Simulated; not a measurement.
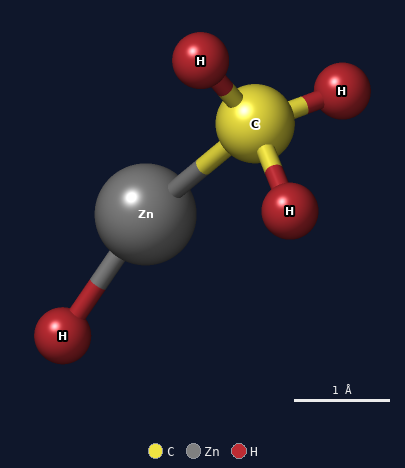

**Figure 1.** The input geometry (ball-and-stick view, seen at a tilt). Sticks mark near contacts. Bond lengths as drawn: C–H 1.08 to 1.30 Å, C–Zn 1.94 Å and H–Zn 1.60 Å.

**Run report: CH$_{4}$Zn, molecular dynamics (part 1 of 3)**

System: CH$_{4}$Zn, SMILES [CH3][ZnH].
Method: RKS revPBE-D4/def2-SVP.

It belongs to a series of runs on one base structure; here: dynamics from the last frame of an earlier run.

**The input**
```yaml
crystal:
  periodic: [false, false, false]
  atoms:
    - { symbol: C, position_ang: [0.130981, -0.604182, -0.589523] }
    - { symbol: Zn, position_ang: [-0.006158, 0.606309, 0.92227] }
    - { symbol: H, position_ang: [1.044718, -0.495401, -1.146343] }
    - { symbol: H, position_ang: [-0.240636, -1.60041, -0.339459] }
    - { symbol: H, position_ang: [-0.79892, -0.185111, -1.396526] }
    - { symbol: H, position_ang: [-0.790531, 1.718914, 1.759219] }
basis:
  gaussian: { orbitals: def2-SVP }
hamiltonian:
  xc: revpbe
  dispersion: d4
md:
  timestep: 0.5
  n_steps: 166
  ensemble: nve_milne
  temperature: 700.0
  initial_velocities: maxwell_boltzmann
  seed: 598426
```

Run as:
```bash
dft run input.yaml --threads 1 --pin off --max-ram 2048MiB --backend cpu --events-out ev --progress --plain --runs-dir out
```

**Log**
```
Engine: dft, aarch64-unknown-linux-gnu
Functional definition: revPBE
  parameter kappa = 1.245
  parameter beta = 0.06672455060314922
  exchange = pbe_x(kappa = kappa, mu = beta*pi^2/3)
  correlation = pbe_c(beta = beta)
748 factors; their error is unknown
mean field evaluation 1: about -49499.5948 eV, gradient 6.8e1 eV
mean field evaluation 2: about -49476.3970 eV, gradient 1.1e2 eV
mean field evaluation 4: about -49509.1808 eV, gradient 7.4e0 eV
mean field evaluation 8: about -49509.2827 eV, gradient 1.6e-1 eV
mean field -49509.28272756 eV, -1819.4325816406 hartree, gradient 6.7e-5 eV, S^2 0.000000; 0 other end points of the search recorded, 0 dependent functions left out
the calculation of the forces begins
reference -49509.28277746 eV, -1819.4325834746 hartree; 20, 20 occupied and 45, 45 virtual orbitals, 748 factors
md step     0: t =     0.00 fs  T =   700.0 K  F+E_penalty+E_count = -49509.51541048 eV  E_kin = 0.361928 eV  conserved = -49509.15348248 eV  (23 SCF iters)
these checks for a lower state are left out or cut short: starts, cluster_reference, orbital_swaps, neighbouring_geometries, increment
748 factors; their error is unknown
mean field evaluation 16: about -49509.3175 eV, gradient 9.3e-1 eV
mean field -49509.28502626 eV, -1819.4326661164 hartree, gradient 2.1e-5 eV, S^2 0.000000; 0 other end points of the search recorded, 0 dependent functions left out
the calculation of the forces begins
reference -49509.28507613 eV, -1819.4326679492 hartree; 20, 20 occupied and 45, 45 virtual orbitals, 748 factors
md step     1: t =     0.50 fs  T =   703.7 K  F+E_penalty+E_count = -49509.51697192 eV  E_kin = 0.363838 eV  conserved = -49509.15313377 eV  (28 SCF iters, 3 dispersion substeps)
[... from here on the SCF iterations and repeated set-up lines of each step are left out, up to the last step ...]
md step     2: t =     1.00 fs  T =   749.8 K  F+E_penalty+E_count = -49509.54103703 eV  E_kin = 0.387669 eV  conserved = -49509.15336823 eV  (28 SCF iters, 3 dispersion substeps)
md step     3: t =     1.50 fs  T =   844.4 K  F+E_penalty+E_count = -49509.58994136 eV  E_kin = 0.436588 eV  conserved = -49509.15335361 eV  (27 SCF iters, 3 dispersion substeps)
md step     4: t =     2.00 fs  T =   979.0 K  F+E_penalty+E_count = -49509.65954321 eV  E_kin = 0.506172 eV  conserved = -49509.15337119 eV  (28 SCF iters, 3 dispersion substeps)
md step     5: t =     2.50 fs  T =  1128.8 K  F+E_penalty+E_count = -49509.73703961 eV  E_kin = 0.583655 eV  conserved = -49509.15338430 eV  (27 SCF iters, 3 dispersion substeps)
md step     6: t =     3.00 fs  T =  1254.4 K  F+E_penalty+E_count = -49509.80186522 eV  E_kin = 0.648590 eV  conserved = -49509.15327550 eV  (27 SCF iters, 3 dispersion substeps)
md step     7: t =     3.50 fs  T =  1307.7 K  F+E_penalty+E_count = -49509.82952049 eV  E_kin = 0.676128 eV  conserved = -49509.15339278 eV  (27 SCF iters, 3 dispersion substeps)
md step     8: t =     4.00 fs  T =  1247.6 K  F+E_penalty+E_count = -49509.79846858 eV  E_kin = 0.645046 eV  conserved = -49509.15342257 eV  (28 SCF iters, 3 dispersion substeps)
md step     9: t =     4.50 fs  T =  1059.3 K  F+E_penalty+E_count = -49509.70105624 eV  E_kin = 0.547714 eV  conserved = -49509.15334228 eV  (27 SCF iters, 3 dispersion substeps)
md step    10: t =     5.00 fs  T =   781.2 K  F+E_penalty+E_count = -49509.55751534 eV  E_kin = 0.403916 eV  conserved = -49509.15359909 eV  (27 SCF iters, 3 dispersion substeps)
md step    11: t =     5.50 fs  T =   516.7 K  F+E_penalty+E_count = -49509.42093783 eV  E_kin = 0.267180 eV  conserved = -49509.15375795 eV  (29 SCF iters, 3 dispersion substeps)
md step    12: t =     6.00 fs  T =   390.1 K  F+E_penalty+E_count = -49509.35544997 eV  E_kin = 0.201707 eV  conserved = -49509.15374344 eV  (29 SCF iters, 3 dispersion substeps)
md step    13: t =     6.50 fs  T =   461.0 K  F+E_penalty+E_count = -49509.39211835 eV  E_kin = 0.238355 eV  conserved = -49509.15376334 eV  (29 SCF iters, 3 dispersion substeps)
md step    14: t =     7.00 fs  T =   677.2 K  F+E_penalty+E_count = -49509.50377847 eV  E_kin = 0.350123 eV  conserved = -49509.15365586 eV  (29 SCF iters, 3 dispersion substeps)
md step    15: t =     7.50 fs  T =   919.3 K  F+E_penalty+E_count = -49509.62874891 eV  E_kin = 0.475312 eV  conserved = -49509.15343695 eV  (29 SCF iters, 3 dispersion substeps)
md step    16: t =     8.00 fs  T =  1087.0 K  F+E_penalty+E_count = -49509.71524804 eV  E_kin = 0.562007 eV  conserved = -49509.15324095 eV  (27 SCF iters, 3 dispersion substeps)
md step    17: t =     8.50 fs  T =  1141.7 K  F+E_penalty+E_count = -49509.74358522 eV  E_kin = 0.590288 eV  conserved = -49509.15329695 eV  (28 SCF iters, 3 dispersion substeps)
md step    18: t =     9.00 fs  T =  1097.0 K  F+E_penalty+E_count = -49509.72058873 eV  E_kin = 0.567204 eV  conserved = -49509.15338458 eV  (27 SCF iters, 3 dispersion substeps)
md step    19: t =     9.50 fs  T =   988.8 K  F+E_penalty+E_count = -49509.66451937 eV  E_kin = 0.511248 eV  conserved = -49509.15327141 eV  (28 SCF iters, 3 dispersion substeps)
md step    20: t =    10.00 fs  T =   852.8 K  F+E_penalty+E_count = -49509.59427115 eV  E_kin = 0.440922 eV  conserved = -49509.15334868 eV  (27 SCF iters, 3 dispersion substeps)
md step    21: t =    10.50 fs  T =   719.5 K  F+E_penalty+E_count = -49509.52545499 eV  E_kin = 0.372013 eV  conserved = -49509.15344149 eV  (28 SCF iters, 3 dispersion substeps)
md step    22: t =    11.00 fs  T =   613.3 K  F+E_penalty+E_count = -49509.47042863 eV  E_kin = 0.317094 eV  conserved = -49509.15333454 eV  (28 SCF iters, 3 dispersion substeps)
md step    23: t =    11.50 fs  T =   552.9 K  F+E_penalty+E_count = -49509.43926981 eV  E_kin = 0.285887 eV  conserved = -49509.15338252 eV  (27 SCF iters, 3 dispersion substeps)
md step    24: t =    12.00 fs  T =   553.0 K  F+E_penalty+E_count = -49509.43934809 eV  E_kin = 0.285919 eV  conserved = -49509.15342909 eV  (29 SCF iters, 3 dispersion substeps)
md step    25: t =    12.50 fs  T =   619.1 K  F+E_penalty+E_count = -49509.47350869 eV  E_kin = 0.320106 eV  conserved = -49509.15340276 eV  (29 SCF iters, 3 dispersion substeps)
md step    26: t =    13.00 fs  T =   745.2 K  F+E_penalty+E_count = -49509.53867979 eV  E_kin = 0.385314 eV  conserved = -49509.15336565 eV  (29 SCF iters, 3 dispersion substeps)
md step    27: t =    13.50 fs  T =   913.5 K  F+E_penalty+E_count = -49509.62565869 eV  E_kin = 0.472336 eV  conserved = -49509.15332260 eV  (27 SCF iters, 3 dispersion substeps)
md step    28: t =    14.00 fs  T =  1096.7 K  F+E_penalty+E_count = -49509.72044997 eV  E_kin = 0.567032 eV  conserved = -49509.15341769 eV  (28 SCF iters, 3 dispersion substeps)
md step    29: t =    14.50 fs  T =  1262.0 K  F+E_penalty+E_count = -49509.80583265 eV  E_kin = 0.652496 eV  conserved = -49509.15333619 eV  (28 SCF iters, 3 dispersion substeps)
md step    30: t =    15.00 fs  T =  1371.5 K  F+E_penalty+E_count = -49509.86239681 eV  E_kin = 0.709118 eV  conserved = -49509.15327875 eV  (28 SCF iters, 3 dispersion substeps)
md step    31: t =    15.50 fs  T =  1388.5 K  F+E_penalty+E_count = -49509.87133702 eV  E_kin = 0.717885 eV  conserved = -49509.15345194 eV  (28 SCF iters, 3 dispersion substeps)
md step    32: t =    16.00 fs  T =  1292.5 K  F+E_penalty+E_count = -49509.82169252 eV  E_kin = 0.668290 eV  conserved = -49509.15340230 eV  (28 SCF iters, 3 dispersion substeps)
md step    33: t =    16.50 fs  T =  1101.0 K  F+E_penalty+E_count = -49509.72269034 eV  E_kin = 0.569238 eV  conserved = -49509.15345208 eV  (27 SCF iters, 3 dispersion substeps)
md step    34: t =    17.00 fs  T =   888.0 K  F+E_penalty+E_count = -49509.61282049 eV  E_kin = 0.459112 eV  conserved = -49509.15370830 eV  (27 SCF iters, 3 dispersion substeps)
md step    35: t =    17.50 fs  T =   763.2 K  F+E_penalty+E_count = -49509.54833369 eV  E_kin = 0.394591 eV  conserved = -49509.15374278 eV  (27 SCF iters, 3 dispersion substeps)
md step    36: t =    18.00 fs  T =   799.3 K  F+E_penalty+E_count = -49509.56696409 eV  E_kin = 0.413251 eV  conserved = -49509.15371277 eV  (26 SCF iters, 3 dispersion substeps)
md step    37: t =    18.50 fs  T =   972.9 K  F+E_penalty+E_count = -49509.65670709 eV  E_kin = 0.503050 eV  conserved = -49509.15365751 eV  (27 SCF iters, 3 dispersion substeps)
md step    38: t =    19.00 fs  T =  1183.5 K  F+E_penalty+E_count = -49509.76542863 eV  E_kin = 0.611935 eV  conserved = -49509.15349378 eV  (27 SCF iters, 3 dispersion substeps)
md step    39: t =    19.50 fs  T =  1329.3 K  F+E_penalty+E_count = -49509.84061711 eV  E_kin = 0.687283 eV  conserved = -49509.15333389 eV  (27 SCF iters, 3 dispersion substeps)
md step    40: t =    20.00 fs  T =  1362.1 K  F+E_penalty+E_count = -49509.85749783 eV  E_kin = 0.704245 eV  conserved = -49509.15325330 eV  (27 SCF iters, 3 dispersion substeps)
md step    41: t =    20.50 fs  T =  1287.8 K  F+E_penalty+E_count = -49509.81919453 eV  E_kin = 0.665845 eV  conserved = -49509.15334989 eV  (27 SCF iters, 3 dispersion substeps)
md step    42: t =    21.00 fs  T =  1140.9 K  F+E_penalty+E_count = -49509.74329634 eV  E_kin = 0.589901 eV  conserved = -49509.15339581 eV  (27 SCF iters, 3 dispersion substeps)
md step    43: t =    21.50 fs  T =   961.6 K  F+E_penalty+E_count = -49509.65050433 eV  E_kin = 0.497200 eV  conserved = -49509.15330404 eV  (27 SCF iters, 3 dispersion substeps)
md step    44: t =    22.00 fs  T =   786.7 K  F+E_penalty+E_count = -49509.56015136 eV  E_kin = 0.406758 eV  conserved = -49509.15339331 eV  (27 SCF iters, 3 dispersion substeps)
md step    45: t =    22.50 fs  T =   649.9 K  F+E_penalty+E_count = -49509.48945646 eV  E_kin = 0.336019 eV  conserved = -49509.15343790 eV  (27 SCF iters, 3 dispersion substeps)
md step    46: t =    23.00 fs  T =   577.9 K  F+E_penalty+E_count = -49509.45219497 eV  E_kin = 0.298822 eV  conserved = -49509.15337267 eV  (27 SCF iters, 3 dispersion substeps)
md step    47: t =    23.50 fs  T =   585.1 K  F+E_penalty+E_count = -49509.45593475 eV  E_kin = 0.302532 eV  conserved = -49509.15340306 eV  (27 SCF iters, 3 dispersion substeps)
md step    48: t =    24.00 fs  T =   669.6 K  F+E_penalty+E_count = -49509.49963313 eV  E_kin = 0.346231 eV  conserved = -49509.15340186 eV  (27 SCF iters, 3 dispersion substeps)
md step    49: t =    24.50 fs  T =   814.5 K  F+E_penalty+E_count = -49509.57453106 eV  E_kin = 0.421127 eV  conserved = -49509.15340434 eV  (27 SCF iters, 3 dispersion substeps)
md step    50: t =    25.00 fs  T =   994.8 K  F+E_penalty+E_count = -49509.66769088 eV  E_kin = 0.514355 eV  conserved = -49509.15333631 eV  (27 SCF iters, 3 dispersion substeps)
md step    51: t =    25.50 fs  T =  1182.8 K  F+E_penalty+E_count = -49509.76485294 eV  E_kin = 0.611530 eV  conserved = -49509.15332281 eV  (27 SCF iters, 3 dispersion substeps)
md step    52: t =    26.00 fs  T =  1349.7 K  F+E_penalty+E_count = -49509.85122005 eV  E_kin = 0.697825 eV  conserved = -49509.15339457 eV  (27 SCF iters, 3 dispersion substeps)
md step    53: t =    26.50 fs  T =  1464.8 K  F+E_penalty+E_count = -49509.91067540 eV  E_kin = 0.757354 eV  conserved = -49509.15332155 eV  (27 SCF iters, 3 dispersion substeps)
md step    54: t =    27.00 fs  T =  1495.9 K  F+E_penalty+E_count = -49509.92676857 eV  E_kin = 0.773415 eV  conserved = -49509.15335310 eV  (27 SCF iters, 3 dispersion substeps)
md step    55: t =    27.50 fs  T =  1423.0 K  F+E_penalty+E_count = -49509.88919582 eV  E_kin = 0.735754 eV  conserved = -49509.15344193 eV  (27 SCF iters, 3 dispersion substeps)
md step    56: t =    28.00 fs  T =  1262.3 K  F+E_penalty+E_count = -49509.80617025 eV  E_kin = 0.652680 eV  conserved = -49509.15349011 eV  (25 SCF iters, 3 dispersion substeps)
md step    57: t =    28.50 fs  T =  1084.9 K  F+E_penalty+E_count = -49509.71459254 eV  E_kin = 0.560934 eV  conserved = -49509.15365903 eV  (27 SCF iters, 3 dispersion substeps)
md step    58: t =    29.00 fs  T =   998.3 K  F+E_penalty+E_count = -49509.66987908 eV  E_kin = 0.516145 eV  conserved = -49509.15373427 eV  (27 SCF iters, 3 dispersion substeps)
md step    59: t =    29.50 fs  T =  1074.4 K  F+E_penalty+E_count = -49509.70927003 eV  E_kin = 0.555522 eV  conserved = -49509.15374798 eV  (27 SCF iters, 3 dispersion substeps)
md step    60: t =    30.00 fs  T =  1286.2 K  F+E_penalty+E_count = -49509.81870024 eV  E_kin = 0.665002 eV  conserved = -49509.15369860 eV  (28 SCF iters, 3 dispersion substeps)
md step    61: t =    30.50 fs  T =  1523.4 K  F+E_penalty+E_count = -49509.94108516 eV  E_kin = 0.787640 eV  conserved = -49509.15344517 eV  (27 SCF iters, 3 dispersion substeps)
md step    62: t =    31.00 fs  T =  1671.2 K  F+E_penalty+E_count = -49510.01742985 eV  E_kin = 0.864082 eV  conserved = -49509.15334776 eV  (27 SCF iters, 3 dispersion substeps)
md step    63: t =    31.50 fs  T =  1673.1 K  F+E_penalty+E_count = -49510.01842023 eV  E_kin = 0.865067 eV  conserved = -49509.15335311 eV  (27 SCF iters, 3 dispersion substeps)
md step    64: t =    32.00 fs  T =  1536.3 K  F+E_penalty+E_count = -49509.94757738 eV  E_kin = 0.794309 eV  conserved = -49509.15326830 eV  (27 SCF iters, 3 dispersion substeps)
md step    65: t =    32.50 fs  T =  1307.0 K  F+E_penalty+E_count = -49509.82914312 eV  E_kin = 0.675767 eV  conserved = -49509.15337575 eV  (27 SCF iters, 3 dispersion substeps)
md step    66: t =    33.00 fs  T =  1048.7 K  F+E_penalty+E_count = -49509.69564171 eV  E_kin = 0.542203 eV  conserved = -49509.15343880 eV  (27 SCF iters, 3 dispersion substeps)
md step    67: t =    33.50 fs  T =   822.9 K  F+E_penalty+E_count = -49509.57882015 eV  E_kin = 0.425446 eV  conserved = -49509.15337369 eV  (28 SCF iters, 3 dispersion substeps)
md step    68: t =    34.00 fs  T =   675.2 K  F+E_penalty+E_count = -49509.50254023 eV  E_kin = 0.349124 eV  conserved = -49509.15341579 eV  (28 SCF iters, 3 dispersion substeps)
md step    69: t =    34.50 fs  T =   626.3 K  F+E_penalty+E_count = -49509.47723989 eV  E_kin = 0.323816 eV  conserved = -49509.15342437 eV  (28 SCF iters, 3 dispersion substeps)
md step    70: t =    35.00 fs  T =   668.6 K  F+E_penalty+E_count = -49509.49914882 eV  E_kin = 0.345711 eV  conserved = -49509.15343761 eV  (29 SCF iters, 3 dispersion substeps)
md step    71: t =    35.50 fs  T =   777.1 K  F+E_penalty+E_count = -49509.55513274 eV  E_kin = 0.401773 eV  conserved = -49509.15335928 eV  (29 SCF iters, 3 dispersion substeps)
md step    72: t =    36.00 fs  T =   920.9 K  F+E_penalty+E_count = -49509.62948067 eV  E_kin = 0.476162 eV  conserved = -49509.15331818 eV  (27 SCF iters, 3 dispersion substeps)
md step    73: t =    36.50 fs  T =  1074.0 K  F+E_penalty+E_count = -49509.70870601 eV  E_kin = 0.555298 eV  conserved = -49509.15340830 eV  (28 SCF iters, 3 dispersion substeps)
md step    74: t =    37.00 fs  T =  1215.9 K  F+E_penalty+E_count = -49509.78200499 eV  E_kin = 0.628690 eV  conserved = -49509.15331450 eV  (28 SCF iters, 3 dispersion substeps)
md step    75: t =    37.50 fs  T =  1325.9 K  F+E_penalty+E_count = -49509.83885974 eV  E_kin = 0.685558 eV  conserved = -49509.15330146 eV  (26 SCF iters, 3 dispersion substeps)
md step    76: t =    38.00 fs  T =  1380.0 K  F+E_penalty+E_count = -49509.86693298 eV  E_kin = 0.713525 eV  conserved = -49509.15340772 eV  (28 SCF iters, 3 dispersion substeps)
md step    77: t =    38.50 fs  T =  1353.3 K  F+E_penalty+E_count = -49509.85304732 eV  E_kin = 0.699690 eV  conserved = -49509.15335682 eV  (27 SCF iters, 3 dispersion substeps)
md step    78: t =    39.00 fs  T =  1230.9 K  F+E_penalty+E_count = -49509.78978739 eV  E_kin = 0.636403 eV  conserved = -49509.15338401 eV  (27 SCF iters, 3 dispersion substeps)
md step    79: t =    39.50 fs  T =  1031.0 K  F+E_penalty+E_count = -49509.68659226 eV  E_kin = 0.533087 eV  conserved = -49509.15350512 eV  (27 SCF iters, 3 dispersion substeps)
md step    80: t =    40.00 fs  T =   819.1 K  F+E_penalty+E_count = -49509.57709199 eV  E_kin = 0.423498 eV  conserved = -49509.15359435 eV  (28 SCF iters, 3 dispersion substeps)
md step    81: t =    40.50 fs  T =   687.3 K  F+E_penalty+E_count = -49509.50899670 eV  E_kin = 0.355347 eV  conserved = -49509.15365011 eV  (27 SCF iters, 3 dispersion substeps)
md step    82: t =    41.00 fs  T =   696.6 K  F+E_penalty+E_count = -49509.51381052 eV  E_kin = 0.360190 eV  conserved = -49509.15362023 eV  (27 SCF iters, 3 dispersion substeps)
md step    83: t =    41.50 fs  T =   827.7 K  F+E_penalty+E_count = -49509.58158083 eV  E_kin = 0.427960 eV  conserved = -49509.15362044 eV  (27 SCF iters, 3 dispersion substeps)
md step    84: t =    42.00 fs  T =   996.6 K  F+E_penalty+E_count = -49509.66876054 eV  E_kin = 0.515273 eV  conserved = -49509.15348726 eV  (27 SCF iters, 3 dispersion substeps)
md step    85: t =    42.50 fs  T =  1115.3 K  F+E_penalty+E_count = -49509.72990604 eV  E_kin = 0.576645 eV  conserved = -49509.15326072 eV  (27 SCF iters, 3 dispersion substeps)
md step    86: t =    43.00 fs  T =  1136.8 K  F+E_penalty+E_count = -49509.74113486 eV  E_kin = 0.587773 eV  conserved = -49509.15336199 eV  (27 SCF iters, 3 dispersion substeps)
md step    87: t =    43.50 fs  T =  1061.3 K  F+E_penalty+E_count = -49509.70213518 eV  E_kin = 0.548746 eV  conserved = -49509.15338893 eV  (27 SCF iters, 3 dispersion substeps)
md step    88: t =    44.00 fs  T =   916.1 K  F+E_penalty+E_count = -49509.62693462 eV  E_kin = 0.473682 eV  conserved = -49509.15325258 eV  (27 SCF iters, 3 dispersion substeps)
md step    89: t =    44.50 fs  T =   739.8 K  F+E_penalty+E_count = -49509.53591201 eV  E_kin = 0.382490 eV  conserved = -49509.15342185 eV  (27 SCF iters, 3 dispersion substeps)
md step    90: t =    45.00 fs  T =   576.2 K  F+E_penalty+E_count = -49509.45133678 eV  E_kin = 0.297896 eV  conserved = -49509.15344053 eV  (27 SCF iters, 3 dispersion substeps)
md step    91: t =    45.50 fs  T =   464.1 K  F+E_penalty+E_count = -49509.39328667 eV  E_kin = 0.239959 eV  conserved = -49509.15332817 eV  (28 SCF iters, 3 dispersion substeps)
```

Time and hardware: the revPBE-D4/def2-SVP dynamics run behind this (6 atoms in its input) took 3.7 min of wall time on one thread of Arm Neoverse V2. The host was shared with other jobs. The program was a development build.
